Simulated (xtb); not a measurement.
# Energy and gradient calculation, with input and output: GaN2H4

The run: energy and gradient calculation of GaN2H4, multiplicity 2. Method and program: GFN0-xTB (xtb 6.7.1).

The geometry comes from this level: GFN2-xTB.

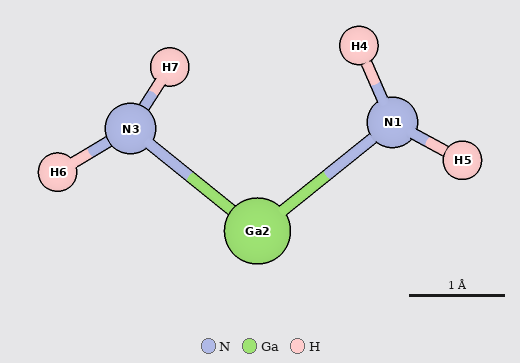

**Figure 1.** The input geometry (ball-and-stick view, seen at a tilt; atoms are numbered from 1 in the order of the input). Sticks mark near contacts. Bond lengths as drawn: Ga–N 1.93 Å and H–N 1.02 Å.

**Input file (geom.xyz)**
```
7
GaH4N2
N     -1.30527    -0.52758    -0.70510
Ga     0.26815     0.58414    -0.82409
N      1.26787     0.44676     0.82231
H     -1.81562    -0.38072     0.16306
H     -1.99383    -0.49157    -1.45196
H      2.18041     0.88997     0.88654
H      1.39829    -0.52101     1.10924
```

Launched with:
```bash
xtb --grad --json --uhf 1 --gfn 0 -- geom.xyz > xtb.out 2> xtb.err
```

**Log**
```
* xtb version 6.7.1
   ID    Z sym.   atoms
    1    7 N      1, 3
    2   31 Ga     2
    3    1 H      4-7

           -------------------------------------------------
          |                Calculation Setup                |
           -------------------------------------------------

          program call               : xtb --grad --json --uhf 1 --gfn 0 -- geom.xyz
          coordinate file            : geom.xyz
          omp threads                :                     1

           -------------------------------------------------
          |                 G F N 0 - x T B                 |
           -------------------------------------------------

      * Hamiltonian:
        H0-scaling (s, p, d)           2.000000    2.486800    2.270000
        zeta-weighting                 1.000000
      * Dispersion:
        s8                             2.850000
        a1                             0.800000
        a2                             4.600000
        s9                             0.000000
      * Repulsion:
        kExp                           1.500000
        rExp                           1.000000
      * Coulomb:
        alpha                          0.000000
        third order                    atomic
        anisotropic                    false
      * Polar bond correction:
        rad-shift                      0.053700
        strength                      -0.012900
        en-exp                         3.484700
        en-scale                       0.509700

          ...................................................
          :                      SETUP                      :
          :.................................................:
          :  # basis functions                  26          :
          :  # atomic orbitals                  25          :
          :  # shells                           15          :
          :  # electrons                        17          :
          :  electronic temp.          300.0000000     K    :
          :  accuracy                    1.0000000          :
          :  -> integral cutoff          0.2500000E+02      :
          :  -> integral neglect         0.1000000E-07      :
          ...................................................
  Checking positiv definite overlap ...  done.

         #    Occupation            Energy/Eh            Energy/eV
      -------------------------------------------------------------
         1        2.0000           -0.6898324             -18.7713
       ...           ...                  ...                  ...
         3        2.0000           -0.5601242             -15.2418
         4        2.0000           -0.5572234             -15.1628
         5        2.0000           -0.5127581             -13.9529
         6        2.0000           -0.4928850             -13.4121
         7        2.0000           -0.4517353             -12.2923
         8        2.0000           -0.4460651             -12.1381
         9        1.0000           -0.3586601              -9.7596 (HOMO)
        10                         -0.1923298              -5.2336 (LUMO)
        11                         -0.1787164              -4.8631
        12                         -0.1465861              -3.9888
        13                         -0.1392126              -3.7882
        14                         -0.1109429              -3.0189
       ...                                ...                  ...
        25                          1.2037637              32.7561
      -------------------------------------------------------------
                  HL-Gap            0.1663303 Eh            4.5261 eV
             Fermi-level            0.0000000 Eh            0.0000 eV

 EHT (total)                   0 d,  0 h,  0 min,  0.002 sec
 EHT setup                      ...        0 min,  0.000 sec (  2.811%)
 Coordination number            ...        0 min,  0.000 sec (  1.500%)
 EEQ model density              ...        0 min,  0.000 sec (  1.567%)
 D4 Dispersion                  ...        0 min,  0.000 sec (  6.380%)
 Integral evaluation            ...        0 min,  0.000 sec ( 24.601%)
 Cholesky factorization         ...        0 min,  0.000 sec (  2.078%)
 Zeroth order Hamiltonian       ...        0 min,  0.000 sec ( 15.781%)
 Gradient calculation           ...        0 min,  0.001 sec ( 39.193%)

         :::::::::::::::::::::::::::::::::::::::::::::::::::::
         ::                     SUMMARY                     ::
         :::::::::::::::::::::::::::::::::::::::::::::::::::::
         :: total energy              -9.245756635091 Eh    ::
         :: gradient norm              0.028840733357 Eh/a0 ::
         :: HOMO-LUMO gap              4.526077201160 eV    ::
         ::.................................................::
         :: H0 energy                 -9.157654682623 Eh    ::
         :: repulsion energy           0.083321082045 Eh    ::
         :: electrostat energy        -0.170340042885 Eh    ::
         :: -> Gsolv                   0.000000000000 Eh    ::
         ::    -> Gsasa                0.000000000000 Eh    ::
         ::    -> Gshift               0.000000000000 Eh    ::
         :: dispersion energy         -0.001082991627 Eh    ::
         :: short-range corr.          0.000000000000 Eh    ::
         :: add. restraining           0.000000000000 Eh    ::
         :: total charge               0.000000000000 e     ::
         :::::::::::::::::::::::::::::::::::::::::::::::::::::

           -------------------------------------------------
          |                Property Printout                |
           -------------------------------------------------

    * Orbital Energies and Occupations

         #    Occupation            Energy/Eh            Energy/eV
      -------------------------------------------------------------
         1        2.0000           -0.6898324             -18.7713
         2        2.0000           -0.6888738             -18.7452
         3        2.0000           -0.5601242             -15.2418
         4        2.0000           -0.5572234             -15.1628
         5        2.0000           -0.5127581             -13.9529
         6        2.0000           -0.4928850             -13.4121
         7        2.0000           -0.4517353             -12.2923
         8        2.0000           -0.4460651             -12.1381
         9        1.0000           -0.3586601              -9.7596 (HOMO)
        10                         -0.1923298              -5.2336 (LUMO)
        11                         -0.1787164              -4.8631
        12                         -0.1465861              -3.9888
        13                         -0.1392126              -3.7882
        14                         -0.1109429              -3.0189
        15                         -0.0429992              -1.1701
        16                          0.0014539               0.0396
        17                          0.0673442               1.8325
        18                          0.0781858               2.1275
        19                          0.1487471               4.0476
        20                          0.1986477               5.4055
       ...                                ...                  ...
        25                          1.2037637              32.7561
      -------------------------------------------------------------
                  HL-Gap            0.1663303 Eh            4.5261 eV
             Fermi-level            0.0000000 Eh            0.0000 eV

     #   Z          covCN         q      C6AA      α(0)
     1   7          2.520    -1.072    54.601    11.060
     2  31          1.601     0.737   241.424    34.318
     3   7          2.519    -1.071    54.574    11.057
     4   1          0.860     0.366     0.546     1.158
     5   1          0.860     0.337     0.614     1.227
     6   1          0.860     0.337     0.614     1.227
     7   1          0.860     0.366     0.546     1.158

 Mol. C6AA /au·bohr⁶  :       1081.666038
 Mol. C8AA /au·bohr⁸  :      58404.723576
 Mol. α(0) /au        :         61.204754

Wiberg/Mayer (AO) data.
largest (>0.10) Wiberg bond orders for each atom

 ---------------------------------------------------------------------------
     #   Z sym  total        # sym  WBO       # sym  WBO       # sym  WBO
 ---------------------------------------------------------------------------
     1   7      2.600 --     5      0.966     4      0.964     2      0.635
     2  31      1.298 --     1      0.635     3      0.635
     3   7      2.599 --     6      0.966     7      0.964     2      0.635
     4   1      0.974 --     1      0.964
     5   1      0.975 --     1      0.966
     6   1      0.975 --     3      0.966
     7   1      0.974 --     3      0.964
 ---------------------------------------------------------------------------

Topologies differ in total number of bonds
Writing topology from bond orders to xtbtopo.mol

 dipole moment from electron density (au)
     X       Y       Z
   0.4993   1.0867  -1.5442  total (Debye):    4.964

           -------------------------------------------------
          | TOTAL ENERGY               -9.245756635091 Eh   |
          | GRADIENT NORM               0.028840733357 Eh/α |
          | HOMO-LUMO GAP               4.526077201160 eV   |
           -------------------------------------------------

------------------------------------------------------------------------
------------------------------------------------------------------------
 total:
 *  cpu-time:     0 d,  0 h,  0 min,  0.012 sec
 * ratio c/w:     0.999 speedup
 SCF:
 *  cpu-time:     0 d,  0 h,  0 min,  0.002 sec
 * ratio c/w:     0.999 speedup
```

**Standard error**
```
normal termination of xtb
```

**Results in brief**

- outcome: converged
- electrons treated: 17
- total energy: −9.245757 hartree
- dispersion energy: −0.001083 hartree
- basis functions: 26
- largest force: 0.980 eV/Å
- dipole moment: 4.96 D
- hardware: 1 thread of Arm Neoverse N1, 98 GiB of memory available, shared host
- peak memory: 0.072 GiB
